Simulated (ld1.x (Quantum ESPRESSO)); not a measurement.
**Te: generating and testing a PAW potential**

Task: generate the file, and judge it by its errors in other configurations, its logarithmic derivatives, its ghosts and its cutoff.

The numbers are computed with ld1.x (Quantum ESPRESSO) 7.5 (PBEsol, scalar-relativistic, spin-unpolarised reference atom).

## (1) Starting point

The settings as typed:

| Item | Value |
| --- | --- |
| element | tellurium (Te, Z = 52) |
| type | PAW |
| frozen core | [Kr] |
| valence charge | 16 |
| reference configuration | 4d10 5s2 5p4 |
| partial waves | 5s (bound): rcut 1.65, rcutus 2.25 bohr; 5s channel at 2.85 Ry: rcut 1.65, rcutus 2.25 bohr; 5p (bound): rcut 2.15, rcutus 2.30 bohr; 5p channel at 0.4 Ry: rcut 2.15, rcutus 2.30 bohr; 4d (bound): rcut 1.15, rcutus 1.25 bohr; 4d channel at -2.55 Ry: rcut 1.15, rcutus 1.25 bohr |
| local potential | all-electron potential smoothed inside 2.20 bohr (lloc = -2) |
| core correction | Bessel-smoothed model core inside 1.20 bohr |
| augmentation charge | PSQ, inside the norm-conserving radii |

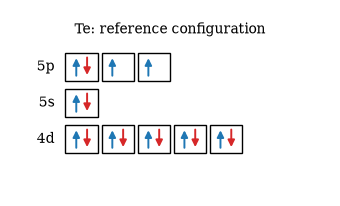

The outer shells as boxes. The arrows follow Hund's rule for the drawing; the calculation itself is spin-unpolarised.

The nodes and maxima of the atom's own shells, from an earlier all-electron run, set the scale for the radii.

All-electron outer shells of the reference configuration (PBEsol, scalar-relativistic, ld1.x):

```
shell  level (eV)  outermost node (bohr)  outermost maximum (bohr)
   4s     -164.15                   0.38                      0.70
   4p     -114.23                   0.38                      0.74
   4d      -41.59                   0.36                      0.81
   5s      -15.15                   0.91                      1.80
   5p       -5.97                   1.00                      2.17
```

## (2) Generating the potential

Input file Te.in:

```
 &input
   title='Te', zed=52., rel=1, dft='PBESOL', iswitch=3,
   config='[Kr] 4d10 5s2 5p4',
   nld=3, rlderiv=2.50, eminld=-5.0, emaxld=5.0, deld=0.02
 /
 &inputp
   pseudotype=3, lpaw=.true., tm=.true., lloc=-2, rcloc=2.20,
   nlcc=.true., new_core_ps=.true., rcore=1.20,
   which_augfun='PSQ', rmatch_augfun_nc=.true.,
   file_pseudopw='Te.UPF', file_wfcaegen='ae.wfc', file_wfcncgen='nc.wfc', file_beta='beta', file_chi='chi', file_wfcusgen='us.wfc'
 /
6
5S  1  0   2.00   0.00  1.65  2.25  0.0
5S  1  0   0.00   2.85  1.65  2.25  0.0
5P  2  1   4.00   0.00  2.15  2.30  0.0
5P  2  1   0.00   0.40  2.15  2.30  0.0
4D  3  2  10.00   0.00  1.15  1.25  0.0
4D  3  2   0.00  -2.55  1.15  1.25  0.0
 &test
   configts(1)='4d10 5s2 5p4'
 /
```

Started as:

```
$ ld1.x < Te.in > Te.out
```

The output, Te.out (without the banner and most projector matrices):

```text
     Program LD1 v.7.5
     --------------------------- All-electron run ----------------------------

     Te
     scalar relativistic calculation

     atomic number is 52.00
     dft =PBESOL   lsd =0 sic =0 latt =0  beta=0.20 tr2=1.0E-14
     Exchange-correlation= PBESOL
                           (   1   4  10   8   0   0   0)
     mesh =1245 r(mesh) =  99.36066 a.u. xmin = -7.00 dx = 0.01250
     1 Ry =  13.60569312 eV, c = 137.03599908

     n l     nl                  e(Ry)          e(Ha)          e(eV)
     1 0     1S 1( 2.00)     -2323.5328     -1161.7664    -31613.2740
     2 0     2S 1( 2.00)      -356.3325      -178.1662     -4848.1500
     2 1     2P 1( 6.00)      -319.9262      -159.9631     -4352.8170
     3 0     3S 1( 2.00)       -70.8929       -35.4465      -964.5471
     3 1     3P 1( 6.00)       -59.0607       -29.5303      -803.5612
     4 0     4S 1( 2.00)       -12.0645        -6.0323      -164.1460
     4 1     4P 1( 6.00)        -8.3960        -4.1980      -114.2329
     3 2     3D 1(10.00)       -41.1590       -20.5795      -559.9963
     4 2     4D 1(10.00)        -3.0567        -1.5283       -41.5880
     5 0     5S 1( 2.00)        -1.1136        -0.5568       -15.1517
     5 1     5P 1( 4.00)        -0.4386        -0.2193        -5.9677

     final scf error:  2.9E-15 reached in  25 iterations

     Etot =  -13583.173909 Ry,   -6791.586954 Ha, -184808.495841 eV

     Ekin =   14230.995860 Ry,    7115.497930 Ha,  193622.562509 eV
     Encl =  -32864.785685 Ry,  -16432.392843 Ha, -447148.188587 eV
     Eh   =    5395.808825 Ry,    2697.904413 Ha,   73413.719024 eV
     Exc  =    -345.192909 Ry,    -172.596454 Ha,   -4696.588787 eV

     normalization and overlap integrals

     s(1S/1S) =  1.000000  <r> =   0.0278  <r2> =    0.0010  r(max) =   0.0178
     s(2S/2S) =  1.000000  <r> =   0.1199  <r2> =    0.0169  r(max) =   0.1014
     s(2P/2P) =  1.000000  <r> =   0.1048  <r2> =    0.0134  r(max) =   0.0810
     s(3S/3S) =  1.000000  <r> =   0.3223  <r2> =    0.1187  r(max) =   0.2934
     s(3P/3P) =  1.000000  <r> =   0.3204  <r2> =    0.1191  r(max) =   0.2861
     s(4S/4S) =  1.000000  <r> =   0.7647  <r2> =    0.6611  r(max) =   0.7038
     s(4P/4P) =  1.000000  <r> =   0.8213  <r2> =    0.7694  r(max) =   0.7399
     s(3D/3D) =  1.000000  <r> =   0.2969  <r2> =    0.1044  r(max) =   0.2372
     s(4D/4D) =  1.000000  <r> =   0.9725  <r2> =    1.1127  r(max) =   0.8076
     s(5S/5S) =  1.000000  <r> =   2.0831  <r2> =    4.9312  r(max) =   1.7972
     s(5P/5P) =  1.000000  <r> =   2.6634  <r2> =    8.2277  r(max) =   2.1679

     ------------------------ End of All-electron run ------------------------

     --------------------- Generating PAW atomic setup --------------------

      Generating local potential from pseudized AE potential:
      Matching radius rcloc =   2.2000
      Enforcing V''(0)=0 (lloc=-2)

      Local pseudo, rcloc= 2.223 Estimated cut-off energy=     6.43 Ry

      Computing core charge for nlcc:

       r > 1.20 : true rho core
      Core charge pseudized with two Bessel functions
      Integrated core pseudo-charge :  10.99
      Wfc-us  5S rcutus= 2.223  Estimated cut-off energy=     9.77 Ry
      Wfc-us  5S rcutus= 2.223  Estimated cut-off energy=    20.16 Ry
      Wfc-us  5P rcutus= 2.279  Estimated cut-off energy=    14.56 Ry
      Wfc-us  5P rcutus= 2.279  Estimated cut-off energy=    16.21 Ry
      Wfc-us  4D rcutus= 1.251  Estimated cut-off energy=    75.20 Ry
      Wfc-us  4D rcutus= 1.251  Estimated cut-off energy=    77.61 Ry

     Required augmentation: PSQ   radius:    2.300000

     Q pseudized with Bessel functions
     Expected ecutrho=     317.0456 due to l1=  2   l2=  2

     Estimated PAW energy = -506.162495 Ryd

     The PAW screened D coefficients
     1.62311     1.10775     0.00000     0.00000     0.00000     0.00000
     1.10775     1.00037     0.00000     0.00000     0.00000     0.00000
     0.00000     0.00000     0.36177     0.31107     0.00000     0.00000
     0.00000     0.00000     0.31107     0.26894     0.00000     0.00000
     0.00000     0.00000     0.00000     0.00000    -9.42037    -5.30079
     0.00000     0.00000     0.00000     0.00000    -5.30079    -2.99231

     The PAW descreened D coefficients (US)
     0.22845     0.20183     0.00000     0.00000     0.00000     0.00000
     0.20183     0.03471     0.00000     0.00000     0.00000     0.00000
     0.00000     0.00000     0.10464    -0.00125     0.00000     0.00000
     0.00000     0.00000    -0.00125    -0.06785     0.00000     0.00000
     0.00000     0.00000     0.00000     0.00000    -8.40406    -4.70748
     0.00000     0.00000     0.00000     0.00000    -4.70748    -2.64559

     ------------------- End of pseudopotential generation -------------------

     [... the all-electron block is printed once more ...]


     Computing logarithmic derivative in   2.50309
     Computing logarithmic derivative in   2.50309
     Computing the partial wave expansion
     R is outside the sphere for l=    0 j= 0.00
     R is outside the sphere for l=    0 j= 0.00
     R is outside the sphere for l=    1 j= 0.00
     R is outside the sphere for l=    1 j= 0.00
     R is outside the sphere for l=    2 j= 0.00
     R is outside the sphere for l=    2 j= 0.00

     ---------------------- Testing the pseudopotential ----------------------

     Te
     scalar relativistic calculation

     atomic number is 52.00   valence charge is 16.00
     dft = SLA  PW   PSX  PSC   lsd =0 sic =0 latt =0  beta=0.20 tr2=1.0E-14
     mesh =1245 r(mesh) =  99.36066 xmin = -7.00 dx = 0.01250

     n l     nl             e AE (Ry)        e PS (Ry)    De AE-PS (Ry)
     3 2     4D   1(10.00)       -3.05666       -3.05666        0.00000
     1 0     5S   1( 2.00)       -1.11363       -1.11363        0.00000
     2 1     5P   1( 4.00)       -0.43862       -0.43862        0.00000

     eps = 1.7E-15  iter =  4

     Etot =  -13583.173909 Ry,   -6791.586954 Ha, -184808.495841 eV
     Etotps =  -506.162504 Ry,    -253.081252 Ha,   -6886.691697 eV

     Ekin =     336.089484 Ry,     168.044742 Ha,    4572.730385 eV
     Encl =    -659.362876 Ry,    -329.681438 Ha,   -8971.088951 eV
     Ehrt =     162.303797 Ry,      81.151899 Ha,    2208.255655 eV
     Ecxc =    -345.192909 Ry,    -172.596454 Ha,   -4696.588786 eV
     (Ecc =     -22.899688 Ry,     -11.449844 Ha,    -311.566133 eV)

     ---------------------- End of pseudopotential test ----------------------
```

It took 2 s on 1 thread of Neoverse-V1, shared host. This counts the later configuration tests of the new file too.

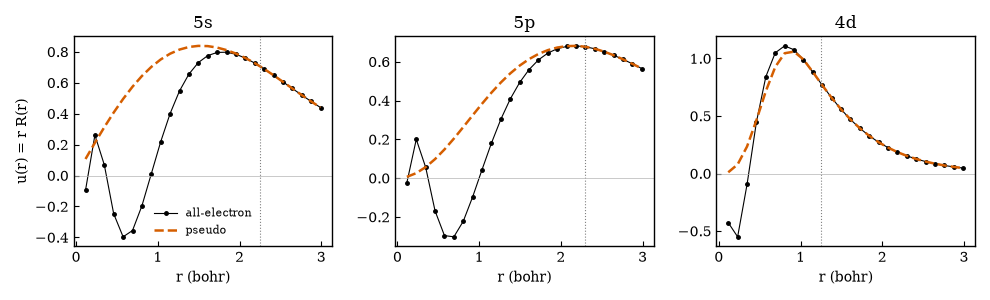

Bound waves of the atom and their pseudo partners (5s, 5p, 4d), with the matching radii dotted. The curves join 26 sampled radii, too few to resolve the innermost nodes.

(Continued in part 2 of 2.)
